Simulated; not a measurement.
## Geometry relaxation, with input and output: NiH$_{12}$O$_{6}$ (charge +2)

NiH$_{12}$O$_{6}$, charge +2, multiplicity 3, computed with UKS PBE-D4/def2-SVP.

The geometry comes from this level: GFN2-xTB. Figures and captions count atoms from 1; the log counts them from 0 in places.

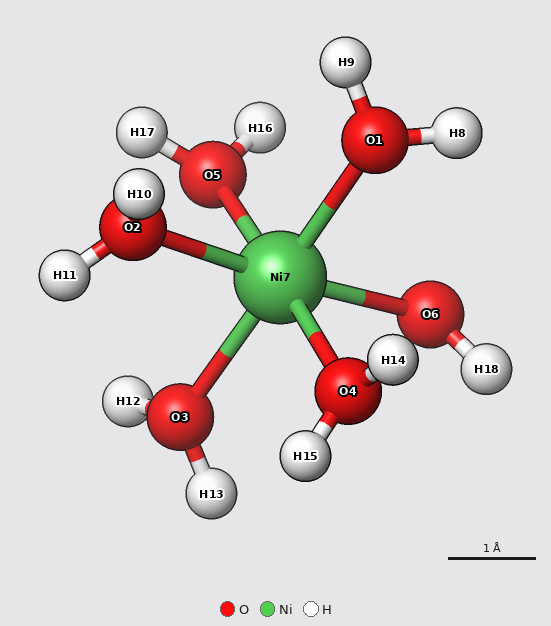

The structure as given in the input (ball-and-stick view, seen at a tilt; atoms are numbered from 1 in the order of the input). Sticks mark near contacts.

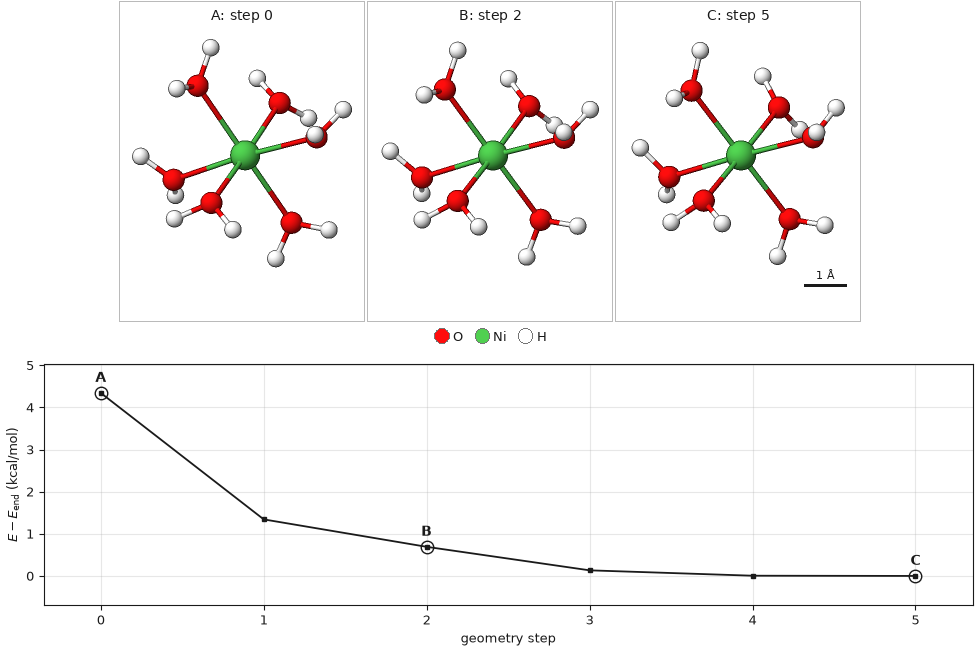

Frames of the relaxation (ball-and-stick view, seen at a tilt) above the curves, on which the letters mark them (the first geometry is step 0 here and step 1 in the log).

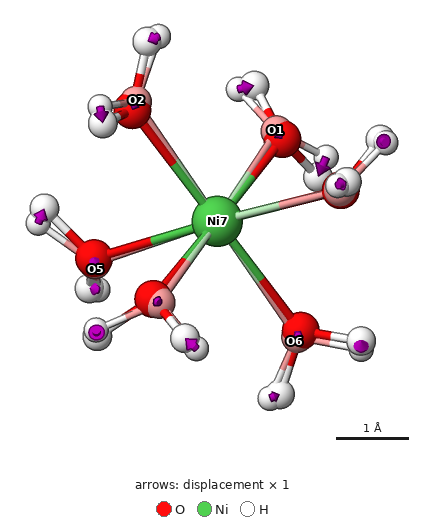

Start (faint) and end (solid) with the displacements as pink arrows, at true length (ball-and-stick view, seen at a tilt). The two geometries are laid on each other by the best rigid fit. The energy falls by 4.34 kcal/mol in 5 geometry steps. The largest force component goes from 1.2 to 0.018 eV/Å. H8 moves most after the best rigid fit: 0.30 Å. By element the largest moves are H 0.30 Å, O 0.14 Å. Ni stays in place. Among the contacts that change: O1–Ni7 2.131 → 2.075 Å, O1–H8 0.966 → 0.980 Å. Among the angles that change: O1–Ni7–O2 88.8° → 94.7°, Ni7–O4–H14 119.6° → 113.9°, Ni7–O6–H18 118.8° → 113.7°. (Atoms are counted from 1 in the order of the input.)

The input that produced these results follows, with the program's output.

Input file:
```yaml
crystal:
  periodic: [false, false, false]
  atoms:
    - { symbol: O, position_ang: [-1.08742, -1.616, -0.86749] }
    - { symbol: O, position_ang: [0.58728, 0.59508, -1.95683] }
    - { symbol: O, position_ang: [1.19542, 1.58405, 0.77272] }
    - { symbol: O, position_ang: [1.63314, -1.33836, 0.28859] }
    - { symbol: O, position_ang: [-1.59282, 1.4117, -0.14304] }
    - { symbol: O, position_ang: [-0.72926, -0.63463, 1.89981] }
    - { symbol: Ni, position_ang: [-0.00081, -0.00102, 0.00107] }
    - { symbol: H, position_ang: [-1.50754, -2.25758, -0.28] }
    - { symbol: H, position_ang: [-1.67532, -1.51246, -1.62635] }
    - { symbol: H, position_ang: [0.72576, -0.03346, -2.67669] }
    - { symbol: H, position_ang: [1.24515, 1.29363, -2.0679] }
    - { symbol: H, position_ang: [0.82443, 2.47609, 0.77994] }
    - { symbol: H, position_ang: [1.73141, 1.50336, 1.57178] }
    - { symbol: H, position_ang: [1.59061, -2.22926, -0.08233] }
    - { symbol: H, position_ang: [2.55654, -1.06096, 0.23661] }
    - { symbol: H, position_ang: [-2.48354, 1.25757, 0.19584] }
    - { symbol: H, position_ang: [-1.69139, 1.91493, -0.96181] }
    - { symbol: H, position_ang: [-0.21005, -1.26986, 2.40999] }
    - { symbol: H, position_ang: [-1.15943, -0.05172, 2.53788] }
magnetization:
  spin_polarized: true
  initial_magnetization: 2
total_charge: 2
basis:
  gaussian: { orbitals: def2-SVP }
hamiltonian:
  xc: pbe
  dispersion: d4
relax:
  f_tol: 0.03
  max_steps: 200
```

Launched with:
```bash
dft run input.yaml --threads 4 --pin off --max-ram 10240MiB --backend cpu --events-out ev --progress --plain --runs-dir out
```

What the program printed:
```
The last accepted step is kept in [file] (removed where the run ends without a failure and the disk answers)
Engine: dft, x86_64-unknown-linux-gnu
Functional definition: PBE
  parameter kappa = 0.804
  parameter beta = 0.06672455060314922
  exchange = pbe_x(kappa = kappa, mu = beta*pi^2/3)
  correlation = pbe_c(beta = beta)
1946 factors; their error is unknown
mean field evaluation 1: about -53415.9410 eV, gradient 1.3e2 eV
mean field evaluation 2: about -52577.3439 eV, gradient 3.2e2 eV
mean field evaluation 4: about -53395.7801 eV, gradient 1.4e2 eV
mean field evaluation 8: about -53474.0147 eV, gradient 3.6e-1 eV
mean field evaluation 16: about -53472.5946 eV, gradient 6.5e0 eV
mean field -53473.96530012 eV, -1965.1319788238 hartree, gradient 2.5e-5 eV, S^2 2.001013; 4 other end points of the search recorded, 0 dependent functions left out
the calculation of the forces begins
reference -53473.96534531 eV, -1965.1319804848 hartree; 44, 42 occupied and 131, 133 virtual orbitals, 1946 factors
relax step   1: F+E_penalty+E_count = -53474.28826766 eV  Δ(F+E_penalty+E_count) = +0.000e0 eV  max|allowed force component| = 1.228e0 eV/Å  Δτ_max = 0.0000 Å  (79 SCF iters, accepted)
these checks for a lower state are left out or cut short: starts, cluster_reference, orbital_swaps, neighbouring_geometries, increment
1946 factors; their error is unknown
mean field evaluation 32: about -53474.0903 eV, gradient 7.3e-6 eV
mean field -53474.09030049 eV, -1965.1365725027 hartree, gradient 8.2e-6 eV, S^2 2.001074; 0 other end points of the search recorded, 0 dependent functions left out
the calculation of the forces begins
reference -53474.09034549 eV, -1965.1365741564 hartree; 44, 42 occupied and 131, 133 virtual orbitals, 1946 factors
relax step   2: F+E_penalty+E_count = -53474.41838347 eV  Δ(F+E_penalty+E_count) = -1.301e-1 eV  max|allowed force component| = 3.616e-1 eV/Å  Δτ_max = 0.1636 Å  (34 SCF iters, accepted)
these checks for a lower state are left out or cut short: starts, cluster_reference, orbital_swaps, neighbouring_geometries, increment
1946 factors; their error is unknown
mean field -53474.11485039 eV, -1965.1374746951 hartree, gradient 1.5e-5 eV, S^2 2.001120; 0 other end points of the search recorded, 0 dependent functions left out
the calculation of the forces begins
reference -53474.11489766 eV, -1965.1374764321 hartree; 44, 42 occupied and 131, 133 virtual orbitals, 1946 factors
relax step   3: F+E_penalty+E_count = -53474.44663936 eV  Δ(F+E_penalty+E_count) = -2.826e-2 eV  max|allowed force component| = 2.756e-1 eV/Å  Δτ_max = 0.1408 Å  (35 SCF iters, accepted)
these checks for a lower state are left out or cut short: starts, cluster_reference, orbital_swaps, neighbouring_geometries, increment
1946 factors; their error is unknown
mean field -53474.13939262 eV, -1965.1383766054 hartree, gradient 2.0e-5 eV, S^2 2.001143; 0 other end points of the search recorded, 0 dependent functions left out
the calculation of the forces begins
reference -53474.13944492 eV, -1965.1383785274 hartree; 44, 42 occupied and 131, 133 virtual orbitals, 1946 factors
relax step   4: F+E_penalty+E_count = -53474.47083678 eV  Δ(F+E_penalty+E_count) = -2.420e-2 eV  max|allowed force component| = 5.909e-2 eV/Å  Δτ_max = 0.2000 Å  (38 SCF iters, accepted)
these checks for a lower state are left out or cut short: starts, cluster_reference, orbital_swaps, neighbouring_geometries, increment
1946 factors; their error is unknown
mean field -53474.14546290 eV, -1965.1385996841 hartree, gradient 2.0e-5 eV, S^2 2.001127; 0 other end points of the search recorded, 0 dependent functions left out
the calculation of the forces begins
reference -53474.14551370 eV, -1965.1386015510 hartree; 44, 42 occupied and 131, 133 virtual orbitals, 1946 factors
relax step   5: F+E_penalty+E_count = -53474.47637415 eV  Δ(F+E_penalty+E_count) = -5.537e-3 eV  max|allowed force component| = 1.422e-2 eV/Å  Δτ_max = 0.0514 Å  (33 SCF iters, accepted)
these checks for a lower state are left out or cut short: starts, cluster_reference, orbital_swaps, neighbouring_geometries, increment
1946 factors; their error is unknown
mean field -53474.14511018 eV, -1965.1385867216 hartree, gradient 1.8e-5 eV, S^2 2.001126; 0 other end points of the search recorded, 0 dependent functions left out
the calculation of the forces begins
reference -53474.14516020 eV, -1965.1385885600 hartree; 44, 42 occupied and 131, 133 virtual orbitals, 1946 factors
relax step   6: F+E_penalty+E_count = -53474.47661465 eV  Δ(F+E_penalty+E_count) = -2.405e-4 eV  max|allowed force component| = 1.833e-2 eV/Å  Δτ_max = 0.0324 Å  (34 SCF iters, accepted)
1946 factors; their error is unknown
mean field evaluation 64: about -53474.1451 eV, gradient 1.9e-5 eV
mean field -53474.14511018 eV, -1965.1385867216 hartree, gradient 1.9e-5 eV, S^2 2.001126; 5 other end points of the search recorded, 0 dependent functions left out
the calculation of the forces begins
reference -53474.14516020 eV, -1965.1385885600 hartree; 44, 42 occupied and 131, 133 virtual orbitals, 1946 factors
Total energy: -53474.47666468 eV, -1965.1507711247 hartree
Atom 0 at    -1.041586    -1.636030    -0.736002 Å, force     0.007779     0.004122     0.003202 eV/Å
Atom 1 at     0.582435     0.688025    -1.867521 Å, force     0.015933     0.000933    -0.013225 eV/Å
Atom 2 at     1.102003     1.618322     0.688990 Å, force    -0.000895    -0.005518    -0.005160 eV/Å
Atom 3 at     1.518447    -1.381171     0.289477 Å, force     0.012930    -0.008673    -0.008010 eV/Å
Atom 4 at    -1.506978     1.416999    -0.209557 Å, force    -0.010867     0.002008    -0.000014 eV/Å
Atom 5 at    -0.665512    -0.697861     1.840775 Å, force    -0.003310     0.002704     0.008186 eV/Å
Atom 6 at    -0.003072     0.001849     0.002220 Å, force     0.000040    -0.000760    -0.000112 eV/Å
Atom 7 at    -1.615855    -2.069052    -0.069786 Å, force    -0.011502    -0.010743     0.014257 eV/Å
Atom 8 at    -1.524612    -1.704278    -1.585079 Å, force    -0.000029    -0.002897    -0.012871 eV/Å
Atom 9 at     0.760897     0.154601    -2.669868 Å, force    -0.004932     0.012364     0.013646 eV/Å
Atom 10 at     1.290888     1.365847    -1.837155 Å, force    -0.006578    -0.004199    -0.002909 eV/Å
Atom 11 at     0.561444     2.418225     0.859510 Å, force    -0.011107     0.018331     0.002312 eV/Å
Atom 12 at     1.797745     1.618108     1.378123 Å, force     0.011769    -0.001670     0.002316 eV/Å
Atom 13 at     1.363043    -2.240736    -0.156803 Å, force     0.003041     0.003853     0.004645 eV/Å
Atom 14 at     2.484454    -1.226060     0.236244 Å, force    -0.016395    -0.004949     0.002768 eV/Å
Atom 15 at    -2.422947     1.379251     0.135963 Å, force     0.012098     0.001694    -0.003434 eV/Å
Atom 16 at    -1.580007     1.781736    -1.116922 Å, force    -0.003114     0.004658    -0.003232 eV/Å
Atom 17 at    -0.009190    -1.255606     2.309593 Å, force     0.000844    -0.004346     0.005786 eV/Å
Atom 18 at    -1.139439    -0.201070     2.539588 Å, force     0.004296    -0.006910    -0.008154 eV/Å
Dipole moment:    -0.004101     0.001590     0.004030 e Å
```

Trajectory as extended XYZ (Å, eV, eV/Å), 6 frames, from step=1 to step=6:
```
19
Properties=species:S:1:pos:R:3:forces:R:3 step=1 energy=-53474.28827
O    -1.0874   -1.6160   -0.8675    1.0179   0.6727   0.3119
O     0.5873    0.5951   -1.9568   -0.7506  -0.0987   0.9993
O     1.1954    1.5840    0.7727   -0.3300  -0.8937  -0.8081
O     1.6331   -1.3384    0.2886   -1.0165   0.6722   0.3116
O    -1.5928    1.4117   -0.1430    1.0765  -0.5056   0.3644
O    -0.7293   -0.6346    1.8998    0.0797   0.1144  -1.2279
Ni   -0.0008   -0.0010    0.0011   -0.0107   0.0146   0.0076
H    -1.5075   -2.2576   -0.2800   -0.3602  -0.4021   0.3721
H    -1.6753   -1.5125   -1.6263   -0.4258   0.0336  -0.4855
H     0.7258   -0.0335   -2.6767    0.1400  -0.3895  -0.4895
H     1.2451    1.2936   -2.0679    0.4870   0.4204  -0.1031
H     0.8244    2.4761    0.7799   -0.2563   0.5928   0.0914
H     1.7314    1.5034    1.5718    0.3451   0.0017   0.5453
H     1.5906   -2.2293   -0.0823    0.0240  -0.5851  -0.2867
H     2.5565   -1.0610    0.2366    0.6263   0.1412  -0.0695
H    -2.4835    1.2576    0.1958   -0.6238  -0.0703   0.1821
H    -1.6914    1.9149   -0.9618   -0.1228   0.3051  -0.5663
H    -0.2100   -1.2699    2.4100    0.3631  -0.3831   0.3788
H    -1.1594   -0.0517    2.5379   -0.2629   0.3595   0.4721
19
Properties=species:S:1:pos:R:3:forces:R:3 step=2 energy=-53474.41838
O    -1.0623   -1.6042   -0.8290   -0.0119   0.0067   0.2962
O     0.5753    0.6205   -1.9143   -0.1205   0.0413   0.3280
O     1.1643    1.5788    0.7455   -0.2873   0.0915  -0.0798
O     1.5832   -1.3374    0.2922   -0.3432   0.1943   0.0587
O    -1.5600    1.3993   -0.1777    0.3020  -0.1031  -0.0817
O    -0.6912   -0.6467    1.8735    0.1178  -0.0251  -0.3364
Ni   -0.0030    0.0032    0.0030   -0.0048   0.0051   0.0004
H    -1.6080   -2.1501   -0.2109    0.1675   0.2296  -0.3087
H    -1.5803   -1.5188   -1.6567   -0.0583  -0.1109   0.1107
H     0.6774   -0.0119   -2.6507    0.1010  -0.0177  -0.1522
H     1.3135    1.2612   -1.9971   -0.0312  -0.0479  -0.0188
H     0.7043    2.4432    0.8860    0.2303  -0.3616   0.0012
H     1.7807    1.4667    1.4991   -0.0592   0.1465  -0.0077
H     1.5468   -2.2082   -0.1528    0.0179  -0.0499  -0.0334
H     2.5157   -1.0533    0.2587    0.1886  -0.0528  -0.0400
H    -2.4470    1.2718    0.2110   -0.1334   0.0583  -0.0422
H    -1.6995    1.8100   -1.0599   -0.0095  -0.0619   0.1399
H    -0.0971   -1.2195    2.4034   -0.0325   0.0424  -0.0047
H    -1.1606   -0.0735    2.5087   -0.0332   0.0152   0.1705
19
Properties=species:S:1:pos:R:3:forces:R:3 step=3 energy=-53474.44664
O    -1.0461   -1.6096   -0.7817   -0.0834  -0.0500   0.0072
O     0.5695    0.6442   -1.8819    0.1848   0.0489  -0.1645
O     1.1299    1.5840    0.7124   -0.0026   0.1130   0.0763
O     1.5455   -1.3484    0.2920    0.1198  -0.0920  -0.0611
O    -1.5213    1.4013   -0.1904   -0.0991   0.0674  -0.0830
O    -0.6748   -0.6725    1.8464   -0.0021  -0.0153   0.0755
Ni   -0.0043    0.0008    0.0044    0.0060  -0.0003  -0.0067
H    -1.5554   -2.1533   -0.1394    0.0283   0.1144  -0.1200
H    -1.6021   -1.5602   -1.5891    0.0362  -0.0620   0.0967
H     0.7713    0.0310   -2.6250   -0.0080   0.2086   0.1403
H     1.2417    1.3648   -1.9344   -0.1588  -0.2756  -0.0020
H     0.6623    2.4463    0.7960    0.0879  -0.1797   0.0536
H     1.7288    1.5286    1.4885   -0.0690   0.0711  -0.0981
H     1.4453   -2.2479   -0.0958    0.0528   0.2012   0.0364
H     2.4951   -1.1162    0.1901   -0.1468  -0.1071   0.0138
H    -2.4401    1.2919    0.1377    0.0952   0.0652  -0.0759
H    -1.5958    1.8561   -1.0605   -0.0331  -0.1386   0.1626
H    -0.0855   -1.2899    2.3335   -0.0510   0.1204  -0.0335
H    -1.1116   -0.1199    2.5290    0.0429  -0.0897  -0.0176
19
Properties=species:S:1:pos:R:3:forces:R:3 step=4 energy=-53474.47084
O    -1.0379   -1.6490   -0.7120   -0.0591  -0.0218   0.0180
O     0.5771    0.7157   -1.8565    0.0563   0.0162  -0.0195
O     1.0857    1.6383    0.6726   -0.0186   0.0354   0.0376
O     1.4958   -1.4011    0.2993    0.0169  -0.0437  -0.0380
O    -1.4841    1.4422   -0.2327   -0.0175   0.0011  -0.0475
O    -0.6493   -0.7355    1.8364    0.0403  -0.0095   0.0254
Ni   -0.0052    0.0032    0.0052   -0.0132   0.0021   0.0033
H    -1.5989   -2.0574   -0.0170    0.0229   0.0062  -0.0412
H    -1.5385   -1.7456   -1.5491    0.0222   0.0094   0.0133
H     0.7510    0.2161   -2.6812   -0.0097  -0.0150   0.0115
H     1.3013    1.3747   -1.7873   -0.0196   0.0014  -0.0183
H     0.5099    2.4177    0.8312    0.0320  -0.0167  -0.0073
H     1.7781    1.6738    1.3651   -0.0004  -0.0129  -0.0134
H     1.3152   -2.2382   -0.1803    0.0156   0.0057   0.0247
H     2.4677   -1.2813    0.2690   -0.0008   0.0182  -0.0015
H    -2.4061    1.4474    0.0975   -0.0076  -0.0115   0.0173
H    -1.5290    1.7623   -1.1597   -0.0075   0.0123   0.0350
H     0.0463   -1.2738    2.2724   -0.0381   0.0044  -0.0004
H    -1.1269   -0.2783    2.5589   -0.0139   0.0187   0.0011
19
Properties=species:S:1:pos:R:3:forces:R:3 step=5 energy=-53474.47637
O    -1.0439   -1.6431   -0.7226   -0.0123  -0.0055  -0.0084
O     0.5866    0.7014   -1.8633    0.0075  -0.0034  -0.0119
O     1.0926    1.6297    0.6848    0.0069   0.0064   0.0121
O     1.5103   -1.3931    0.2886    0.0134  -0.0039  -0.0040
O    -1.5009    1.4259   -0.2218   -0.0142   0.0012   0.0002
O    -0.6573   -0.7118    1.8420   -0.0032   0.0046   0.0133
Ni   -0.0036    0.0022    0.0029   -0.0005   0.0004   0.0004
H    -1.6179   -2.0697   -0.0513    0.0071   0.0063   0.0047
H    -1.5216   -1.7319   -1.5732    0.0107   0.0087  -0.0012
H     0.7574    0.1840   -2.6773   -0.0063  -0.0071   0.0074
H     1.2966    1.3770   -1.8254   -0.0045   0.0010   0.0092
H     0.5449    2.4255    0.8550   -0.0048  -0.0067  -0.0059
H     1.7987    1.6449    1.3635   -0.0004  -0.0123  -0.0065
H     1.3488   -2.2489   -0.1626   -0.0096   0.0035   0.0016
H     2.4790   -1.2530    0.2502   -0.0052   0.0117   0.0011
H    -2.4174    1.4084    0.1236    0.0076  -0.0096   0.0072
H    -1.5675    1.7832   -1.1328    0.0078  -0.0023   0.0015
H     0.0062   -1.2673    2.3037    0.0012  -0.0007  -0.0082
H    -1.1388   -0.2325    2.5476   -0.0012   0.0076  -0.0125
19
Properties=species:S:1:pos:R:3:forces:R:3 step=6 energy=-53474.47661
O    -1.0416   -1.6360   -0.7360    0.0078   0.0041   0.0032
O     0.5824    0.6880   -1.8675    0.0159   0.0009  -0.0132
O     1.1020    1.6183    0.6890   -0.0009  -0.0055  -0.0052
O     1.5184   -1.3812    0.2895    0.0129  -0.0087  -0.0080
O    -1.5070    1.4170   -0.2096   -0.0109   0.0020   0.0000
O    -0.6655   -0.6979    1.8408   -0.0033   0.0027   0.0082
Ni   -0.0031    0.0018    0.0022    0.0000  -0.0008  -0.0001
H    -1.6159   -2.0691   -0.0698   -0.0115  -0.0107   0.0143
H    -1.5246   -1.7043   -1.5851    0.0000  -0.0029  -0.0129
H     0.7609    0.1546   -2.6699   -0.0049   0.0124   0.0136
H     1.2909    1.3658   -1.8372   -0.0066  -0.0042  -0.0029
H     0.5614    2.4182    0.8595   -0.0111   0.0183   0.0023
H     1.7977    1.6181    1.3781    0.0118  -0.0017   0.0023
H     1.3630   -2.2407   -0.1568    0.0030   0.0039   0.0046
H     2.4845   -1.2261    0.2362   -0.0164  -0.0049   0.0028
H    -2.4229    1.3793    0.1360    0.0121   0.0017  -0.0034
H    -1.5800    1.7817   -1.1169   -0.0031   0.0047  -0.0032
H    -0.0092   -1.2556    2.3096    0.0008  -0.0043   0.0058
H    -1.1394   -0.2011    2.5396    0.0043  -0.0069  -0.0082
```

Summary:

| quantity | value |
| --- | --- |
| outcome | converged |
| total energy | −53474.4767 eV |
| mean-field energy | −53474.1452 eV |
| ⟨S²⟩ | 2.001 |
| SCF solution under orbital rotations | stable |
| largest force (length of the vector) at the end | 0.022 eV/Å |
| hardware | 4 threads of AMD EPYC (Zen 5), 128 GiB of memory available, shared host |
| wall time | 15 s (CPU time 56 s) |
| peak memory | 0.41 GiB |
